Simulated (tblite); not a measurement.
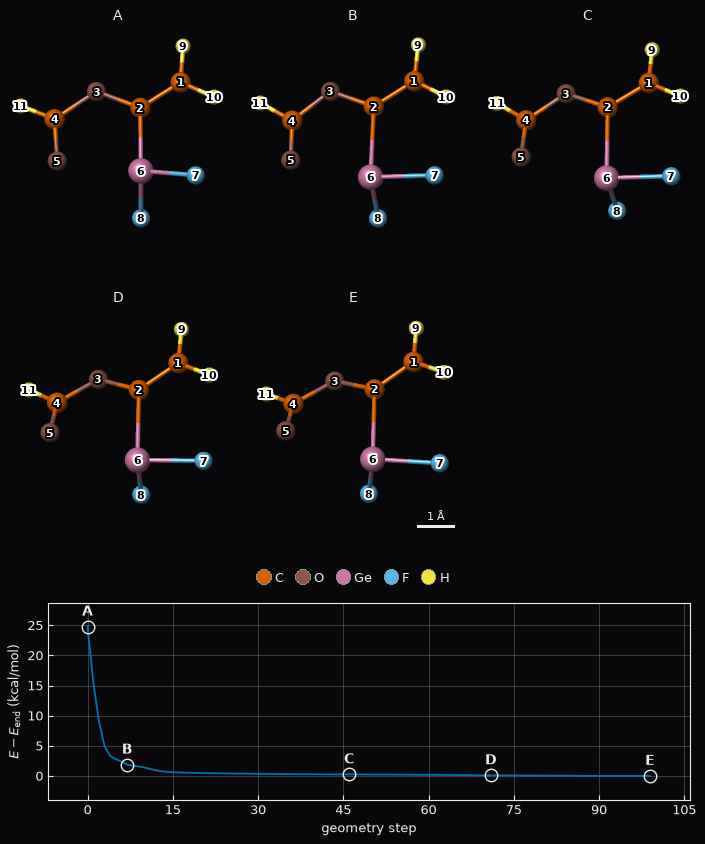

Frames of a relaxation of C$_{3}$H$_{3}$F$_{2}$GeO$_{2}$ (multiplicity 2), marked on the history of the run. A ball-and-stick model, seen at a tilt.

All numbers below come from tblite, GFN2-xTB geometry optimisation, gas phase. 

### What happens along the run?

Over 99 geometry steps the energy falls by 24.8 kcal/mol. The atom that moves furthest after the best rigid fit is O5 (0.56 Å). Largest moves by element: O 0.56 Å, F 0.53 Å, H 0.44 Å, Ge 0.35 Å, C 0.13 Å. Some distances before and after: C2–Ge6 1.905 → 2.202 Å, O5–Ge6 2.447 → 2.605 Å, Ge6–F7 1.758 → 1.850 Å, Ge6–F8 1.754 → 1.827 Å. Bond angles that change, for instance: C2–Ge6–F8 113.4° → 92.2°, C2–Ge6–F7 106.4° → 94.2°, O3–C4–H11 121.1° → 109.5°. Among other motions, groups turn about C2–Ge6 by about 25°. From step 0 to 7: Ge6 moves most (0.30 Å), energy −22.9 kcal/mol. From step 7 to 46: F8 moves most (0.25 Å), energy −1.61 kcal/mol. From step 46 to 71: O5 moves most (0.28 Å), energy −0.16 kcal/mol. From step 71 to 99: F8 moves most (0.20 Å), energy −0.10 kcal/mol.

```json
{"step": "0", "E − E(0), kcal/mol": "0.00"}
{"step": "1", "E − E(0), kcal/mol": "-9.14"}
{"step": "2", "E − E(0), kcal/mol": "-15.69"}
{"step": "3", "E − E(0), kcal/mol": "-19.87"}
{"step": "4", "E − E(0), kcal/mol": "-21.48"}
{"step": "5", "E − E(0), kcal/mol": "-22.00"}
{"step": "6", "E − E(0), kcal/mol": "-22.41"}
{"step": "7", "E − E(0), kcal/mol": "-22.91"}
{"step": "8", "E − E(0), kcal/mol": "-23.07"}
{"step": "9", "E − E(0), kcal/mol": "-23.20"}
{"step": "10", "E − E(0), kcal/mol": "-23.37"}
{"step": "15", "E − E(0), kcal/mol": "-24.15"}
{"step": "19", "E − E(0), kcal/mol": "-24.26"}
{"step": "24", "E − E(0), kcal/mol": "-24.35"}
{"step": "29", "E − E(0), kcal/mol": "-24.41"}
{"step": "33", "E − E(0), kcal/mol": "-24.45"}
{"step": "38", "E − E(0), kcal/mol": "-24.49"}
{"step": "43", "E − E(0), kcal/mol": "-24.51"}
{"step": "47", "E − E(0), kcal/mol": "-24.52"}
{"step": "52", "E − E(0), kcal/mol": "-24.54"}
{"step": "57", "E − E(0), kcal/mol": "-24.57"}
{"step": "62", "E − E(0), kcal/mol": "-24.59"}
{"step": "66", "E − E(0), kcal/mol": "-24.64"}
{"step": "71", "E − E(0), kcal/mol": "-24.67"}
{"step": "76", "E − E(0), kcal/mol": "-24.69"}
{"step": "80", "E − E(0), kcal/mol": "-24.71"}
{"step": "85", "E − E(0), kcal/mol": "-24.73"}
{"step": "90", "E − E(0), kcal/mol": "-24.76"}
{"step": "94", "E − E(0), kcal/mol": "-24.77"}
{"step": "99", "E − E(0), kcal/mol": "-24.77"}
```

The GFN2-xTB geometry optimisation behind this (11 atoms in its input) took 0.43 s of wall time on one thread of Arm Neoverse V2, with a peak memory of 0.18 GiB. The host was shared, so the time is rough.
